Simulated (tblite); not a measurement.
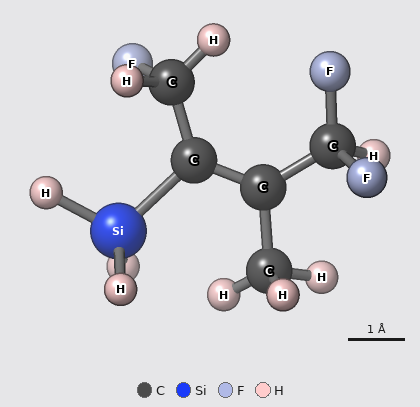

Fig. 1: The input geometry (ball-and-stick view, seen on its broad side). Bond lengths as drawn: C–C 1.33 to 1.50 Å, C–F 1.36 to 1.42 Å, C–H 1.07 to 1.13 Å, C–Si 1.87 Å and H–Si 1.46 to 1.48 Å.

**Run report: C5H9F3Si, geometry relaxation (part 1 of 3)**

- system: C5H9F3Si
- method: GFN2-xTB geometry optimisation, gas phase (tblite 0.8.0)

It belongs to a series of runs on one base structure; here: H on C replaced by CHF2.

### The input
```
{"job": {"kind": "relax", "xc": "GFN2-xTB", "basis": "xTB"}, "charge": 0, "multiplicity": 1}
C     -1.144100     1.324700    -0.390700
C     -0.712900    -0.091900    -0.123100
C      0.581100    -0.251900     0.142800
Si     1.601000     1.310200     0.104600
C      1.273500    -1.502100     0.442200
F      2.253300    -1.658200    -0.565800
C     -1.743100    -1.119900    -0.163700
F     -2.689000    -0.720600     0.811000
F     -1.421000    -2.397800     0.154200
H     -0.366400     1.938600    -0.802800
H     -1.940400     1.199400    -1.187000
H     -1.677100     1.684100     0.493700
H      2.962200     0.968600     0.559400
H      1.106400     2.316800     1.049400
H      1.628000     1.896800    -1.234900
H      0.722500    -2.423600     0.449300
H      1.880500    -1.326400     1.361000
H     -2.323100    -1.140400    -1.111400
```

The first line tells a small driver script what to run in tblite; the rest is the geometry in Å.

Hardware: 1 CPU thread, shared host.

Run as:
```bash
OMP_NUM_THREADS=1 python <driver script> task.json out
```

### The program's output
```
step      E/eV     max force
  0    -848.36785    3.237
  1    -848.60028    1.773
  2    -848.67739    1.167
  3    -848.74065    0.765
  4    -848.80633    0.448
  5    -848.82391    0.322
  6    -848.84136    0.299
  7    -848.85593    0.281
  8    -848.86935    0.234
  9    -848.87889    0.208
 10    -848.88784    0.219
 11    -848.89657    0.252
 12    -848.90422    0.225
 13    -848.91022    0.165
 14    -848.91543    0.160
 15    -848.92044    0.162
 16    -848.92460    0.144
 17    -848.92716    0.123
 18    -848.92865    0.098
 19    -848.92981    0.083
 20    -848.93092    0.082
 21    -848.93211    0.080
 22    -848.93357    0.092
 23    -848.93545    0.125
 24    -848.93757    0.123
 25    -848.93949    0.083
 26    -848.94092    0.095
 27    -848.94204    0.101
 28    -848.94315    0.096
 29    -848.94433    0.080
 30    -848.94555    0.075
 31    -848.94691    0.079
 32    -848.94848    0.099
 33    -848.95035    0.099
 34    -848.95250    0.117
 35    -848.95468    0.109
 36    -848.95657    0.112
 37    -848.95817    0.090
 38    -848.95964    0.115
 39    -848.96148    0.141
 40    -848.96435    0.165
 41    -848.96831    0.219
 42    -848.97255    0.190
 43    -848.97018    0.481
 44    -848.97752    0.110
 45    -848.97888    0.087
 46    -848.98225    0.164
 47    -848.98401    0.117
 48    -848.98780    0.132
 49    -848.99057    0.123
 50    -848.99395    0.115
 51    -848.99720    0.114
 52    -849.00094    0.172
 53    -848.99863    0.336
 54    -849.00518    0.144
 55    -849.00677    0.141
 56    -849.01034    0.126
 57    -849.01196    0.097
 58    -849.01368    0.085
 59    -849.01439    0.051
 60    -849.01476    0.065
 61    -849.01518    0.047
 62    -849.01571    0.049
 63    -849.01613    0.061
 64    -849.01652    0.057
 65    -849.01697    0.049
 66    -849.01737    0.048
 67    -849.01767    0.038
 68    -849.01784    0.031
 69    -849.01799    0.029
 70    -849.01813    0.031
 71    -849.01826    0.030
 72    -849.01838    0.032
 73    -849.01856    0.039
 74    -849.01888    0.046
 75    -849.01936    0.055
 76    -849.01995    0.050
 77    -849.02057    0.063
 78    -849.02126    0.078
 79    -849.02235    0.092
 80    -849.02442    0.112
 81    -849.02710    0.142
 82    -849.02981    0.130
 83    -849.02361    0.552
 84    -849.02921    0.468
 85    -849.03017    0.184
 86    -849.03679    0.133
 87    -849.03892    0.097
 88    -849.03985    0.205
 89    -849.04126    0.118
 90    -849.04278    0.052
 91    -849.04342    0.059
 92    -849.04429    0.060
 93    -849.04518    0.054
 94    -849.04607    0.058
 95    -849.04668    0.073
 96    -849.04733    0.078
 97    -849.04816    0.073
 98    -849.04898    0.088
 99    -849.04978    0.071
100    -849.05044    0.065
101    -849.05094    0.055
102    -849.05135    0.035
103    -849.05174    0.034
104    -849.05198    0.029
105    -849.05214    0.030
106    -849.05227    0.028
107    -849.05243    0.031
108    -849.05264    0.037
109    -849.05288    0.037
110    -849.05305    0.028
111    -849.05317    0.025
112    -849.05327    0.025
113    -849.05343    0.028
114    -849.05368    0.038
115    -849.05408    0.050
116    -849.05458    0.054
117    -849.05504    0.047
118    -849.05539    0.040
119    -849.05565    0.034
120    -849.05584    0.030
121    -849.05600    0.023
122    -849.05614    0.026
123    -849.05628    0.026
124    -849.05646    0.031
125    -849.05668    0.042
126    -849.05691    0.044
127    -849.05713    0.039
128    -849.05729    0.037
129    -849.05740    0.027
130    -849.05748    0.019
131    -849.05755    0.018
132    -849.05763    0.017
133    -849.05769    0.014
134    -849.05773    0.013
135    -849.05776    0.014
136    -849.05778    0.014
137    -849.05782    0.012
138    -849.05786    0.016
139    -849.05791    0.016
140    -849.05795    0.015
141    -849.05799    0.016
142    -849.05803    0.014
143    -849.05808    0.017
144    -849.05813    0.023
145    -849.05819    0.027
146    -849.05827    0.029
147    -849.05837    0.027
148    -849.05849    0.026
149    -849.05862    0.027
150    -849.05874    0.027
151    -849.05883    0.021
152    -849.05890    0.021
153    -849.05894    0.018
154    -849.05899    0.019
155    -849.05904    0.011
156    -849.05906    0.008
```

### Trajectory as extended XYZ (Å, eV, eV/Å), 27 of the 157 frames kept, from step=0 to step=156
```
18
Properties=species:S:1:pos:R:3:forces:R:3 step=0 energy=-848.36785
C    -1.1441    1.3247   -0.3907   -2.6760  -1.4430  -1.1110
C    -0.7129   -0.0919   -0.1231    1.9020   0.8930  -0.1580
C     0.5811   -0.2519    0.1428   -0.7720   0.2830  -0.0420
Si    1.6010    1.3102    0.1046    1.4860   0.4610   0.4330
C     1.2735   -1.5021    0.4422    1.8990   0.0830  -0.0640
F     2.2533   -1.6582   -0.5658   -0.2770  -0.1470   0.3500
C    -1.7431   -1.1199   -0.1637   -1.9970  -0.2420   0.7010
F    -2.6890   -0.7206    0.8110    0.2770  -0.5880  -0.4960
F    -1.4210   -2.3978    0.1542   -0.0370   0.5440  -0.1030
H    -0.3664    1.9386   -0.8028   -0.2900   0.2140   0.2620
H    -1.9404    1.1994   -1.1870    0.5460   0.5770   0.5990
H    -1.6771    1.6841    0.4937    0.4110   0.3870  -0.2020
H     2.9622    0.9686    0.5594   -0.1850   0.0060  -0.1530
H     1.1064    2.3168    1.0494   -0.0480  -0.0760   0.0450
H     1.6280    1.8968   -1.2349    0.2070  -0.0790  -0.0930
H     0.7225   -2.4236    0.4493   -0.2450  -0.2830   0.1410
H     1.8805   -1.3264    1.3610   -0.4110  -0.5010  -0.2440
H    -2.3231   -1.1404   -1.1114    0.2100  -0.0890   0.1340
18
Properties=species:S:1:pos:R:3:forces:R:3 step=6 energy=-848.84136
C    -1.2541    1.2742   -0.4394   -0.0090   0.2140  -0.0450
C    -0.6857   -0.0812   -0.1434   -0.1640   0.1210   0.0490
C     0.6065   -0.2163    0.1425   -0.0130   0.0040  -0.0800
Si    1.6983    1.3474    0.1244    0.1080  -0.1470   0.0520
C     1.3340   -1.4946    0.4314    0.0120   0.0030   0.0060
F     2.2829   -1.6889   -0.5613   -0.0420   0.0250   0.1880
C    -1.7942   -1.1032   -0.1386   -0.0590  -0.0760   0.0580
F    -2.7243   -0.7704    0.8121    0.1180  -0.0050  -0.1630
F    -1.4297   -2.3669    0.1579    0.0650  -0.1690   0.0600
H    -0.4668    1.9391   -0.7646   -0.0410   0.1090  -0.2120
H    -2.0142    1.2423   -1.2189   -0.0900  -0.0810   0.1790
H    -1.6615    1.7180    0.4672   -0.2770  -0.1110  -0.0080
H     3.0289    0.9523    0.5647    0.0670   0.0310  -0.0200
H     1.1081    2.3124    1.0628    0.1170  -0.0350   0.0040
H     1.6745    1.8862   -1.2389    0.1930   0.0090   0.0250
H     0.7293   -2.4028    0.4625   -0.0420   0.0840  -0.0950
H     1.8802   -1.3959    1.3782    0.0540  -0.0350  -0.0590
H    -2.3208   -1.1452   -1.1100    0.0030   0.0600   0.0610
18
Properties=species:S:1:pos:R:3:forces:R:3 step=12 energy=-848.90422
C    -1.2937    1.2934   -0.4446   -0.1470  -0.1690  -0.0190
C    -0.6931   -0.0571   -0.1408   -0.0080   0.0380   0.0660
C     0.6059   -0.1967    0.1304    0.0310  -0.0520   0.0140
Si    1.7546    1.3257    0.1321   -0.1150  -0.0380  -0.0520
C     1.3260   -1.4846    0.4317   -0.0270   0.0910  -0.0030
F     2.3025   -1.6859   -0.5256   -0.0200   0.0350  -0.0820
C    -1.7875   -1.1080   -0.1299    0.0960  -0.0330  -0.0610
F    -2.7291   -0.7873    0.8000    0.0040   0.0550   0.0830
F    -1.4157   -2.3772    0.1700    0.0170   0.1270  -0.0170
H    -0.5436    1.9784   -0.8217   -0.0420   0.0350   0.0720
H    -2.0883    1.2194   -1.1850    0.0040  -0.1280  -0.0600
H    -1.7531    1.7051    0.4534    0.1020   0.0410   0.0570
H     3.0884    0.9499    0.5631    0.1180  -0.0910   0.0480
H     1.1689    2.2875    1.0653    0.0420   0.0580   0.0780
H     1.7790    1.8810   -1.2176    0.0810   0.0390  -0.0940
H     0.7020   -2.3767    0.4311    0.0070  -0.0250  -0.0290
H     1.8795   -1.4142    1.3774   -0.1870   0.0530   0.0440
H    -2.3114   -1.1464   -1.1008    0.0450  -0.0370  -0.0440
18
Properties=species:S:1:pos:R:3:forces:R:3 step=18 energy=-848.92865
C    -1.3341    1.2849   -0.4439    0.0040  -0.0250   0.0120
C    -0.6977   -0.0424   -0.1318    0.0440  -0.0090  -0.0680
C     0.6024   -0.1822    0.1232    0.0340   0.0600  -0.0180
Si    1.7837    1.3171    0.1256    0.0100   0.0580  -0.0110
C     1.3087   -1.4730    0.4233   -0.0280   0.0420  -0.0040
F     2.3010   -1.6631   -0.5195    0.0440   0.0360   0.0320
C    -1.7750   -1.1048   -0.1289    0.0300  -0.0180   0.0060
F    -2.7169   -0.7817    0.8021   -0.0550  -0.0220   0.0080
F    -1.3934   -2.3655    0.1776   -0.0220  -0.0020   0.0270
H    -0.6119    1.9956   -0.8300    0.0270  -0.0150   0.0040
H    -2.1280    1.1565   -1.1789    0.0030   0.0350   0.0250
H    -1.7793    1.7021    0.4591   -0.0230  -0.0070   0.0010
H     3.1198    0.9215    0.5671   -0.0630  -0.0750  -0.0010
H     1.2271    2.2829    1.0816    0.0370  -0.0010  -0.0330
H     1.8637    1.8848   -1.2233   -0.0230  -0.0200   0.0260
H     0.6910   -2.3685    0.3993    0.0000  -0.0120  -0.0300
H     1.8186   -1.4014    1.3918   -0.0230  -0.0170  -0.0020
H    -2.2884   -1.1565   -1.1060    0.0040  -0.0080   0.0230
18
Properties=species:S:1:pos:R:3:forces:R:3 step=24 energy=-848.93757
C    -1.3473    1.2790   -0.4417    0.0260   0.0930   0.0030
C    -0.6943   -0.0394   -0.1423   -0.0890  -0.0200   0.0830
C     0.6073   -0.1626    0.1076   -0.0920  -0.0330   0.0090
Si    1.7968    1.3262    0.1175    0.0480  -0.0400   0.0150
C     1.3011   -1.4541    0.4142    0.0530  -0.0720  -0.0080
F     2.3297   -1.6269   -0.4927    0.0540   0.0030   0.0350
C    -1.7647   -1.1099   -0.1229   -0.0990   0.0030   0.0200
F    -2.7229   -0.7876    0.7970    0.0500   0.0530  -0.0190
F    -1.3914   -2.3662    0.2025    0.0570  -0.0420   0.0150
H    -0.6262    1.9934   -0.8260   -0.0230   0.0050   0.0070
H    -2.1465    1.1516   -1.1689   -0.0010   0.0210  -0.0390
H    -1.7955    1.6894    0.4636    0.0200  -0.0140   0.0090
H     3.1039    0.8533    0.5722   -0.0390   0.0220  -0.0270
H     1.2701    2.3004    1.0801    0.0120   0.0060  -0.0390
H     1.8857    1.8857   -1.2321   -0.0060   0.0080   0.0130
H     0.6899   -2.3537    0.3571    0.0110   0.0280  -0.0720
H     1.7708   -1.4021    1.4025    0.0210   0.0130   0.0400
H    -2.2752   -1.1702   -1.0992   -0.0040  -0.0330  -0.0470
18
Properties=species:S:1:pos:R:3:forces:R:3 step=30 energy=-848.94555
C    -1.3569    1.2833   -0.4365    0.0140  -0.0020   0.0040
C    -0.7080   -0.0399   -0.1376    0.0190   0.0190  -0.0220
C     0.5960   -0.1599    0.1027    0.0200  -0.0530  -0.0070
Si    1.8000    1.3180    0.1103   -0.0230  -0.0460  -0.0030
C     1.3047   -1.4468    0.4085   -0.0030  -0.0240  -0.0080
F     2.3762   -1.5925   -0.4533   -0.0120   0.0530   0.0280
C    -1.7733   -1.1168   -0.1176    0.0350   0.0390  -0.0080
F    -2.7315   -0.7790    0.7936   -0.0070  -0.0470  -0.0500
F    -1.3822   -2.3655    0.2275   -0.0400   0.0420   0.0300
H    -0.6333    1.9970   -0.8159    0.0090   0.0060   0.0220
H    -2.1517    1.1646   -1.1722    0.0090   0.0010   0.0340
H    -1.8009    1.6856    0.4740   -0.0220   0.0150  -0.0210
H     3.0853    0.8058    0.5679    0.0630   0.0370  -0.0040
H     1.3060    2.3166    1.0587   -0.0370   0.0300   0.0310
H     1.8932    1.8863   -1.2316    0.0070   0.0030  -0.0600
H     0.7024   -2.3460    0.2945    0.0500  -0.0300  -0.0020
H     1.7350   -1.4053    1.4175   -0.0630  -0.0370  -0.0180
H    -2.2696   -1.1990   -1.1021   -0.0190  -0.0070   0.0530
18
Properties=species:S:1:pos:R:3:forces:R:3 step=36 energy=-848.95657
C    -1.3610    1.2961   -0.4235   -0.0190  -0.0610   0.0040
C    -0.7199   -0.0346   -0.1373    0.0300  -0.0090   0.0300
C     0.5849   -0.1731    0.0912    0.0390   0.0560   0.0060
Si    1.8040    1.2999    0.0973   -0.0120   0.0480  -0.0280
C     1.3029   -1.4562    0.3949   -0.0180   0.0620  -0.0050
F     2.4445   -1.5155   -0.3800    0.0360  -0.0370  -0.0070
C    -1.7813   -1.1154   -0.1112    0.0020  -0.0320   0.0250
F    -2.7634   -0.7753    0.7684   -0.0490   0.0680   0.0750
F    -1.3755   -2.3451    0.2845    0.0220   0.0090   0.0020
H    -0.6338    2.0145   -0.7848    0.0250  -0.0070  -0.0160
H    -2.1503    1.1816   -1.1651    0.0110   0.0160  -0.0140
H    -1.8191    1.6959    0.4810    0.0000  -0.0340   0.0240
H     3.0960    0.7957    0.5496    0.0020   0.0520   0.0130
H     1.3291    2.3314    1.0284   -0.0340  -0.0720  -0.0050
H     1.9045    1.8718   -1.2479   -0.0190  -0.0590  -0.0030
H     0.7590   -2.3779    0.1964   -0.0510   0.0140  -0.0500
H     1.6456   -1.4459    1.4373   -0.0390  -0.0360   0.0040
H    -2.2751   -1.2415   -1.0909    0.0750   0.0210  -0.0540
```

Cost: the GFN2-xTB geometry optimisation behind this (18 atoms in its input) took 2 s on one thread of Arm Neoverse N1, with a peak memory of 0.18 GiB. The machine was shared with other jobs, which can slow a run.
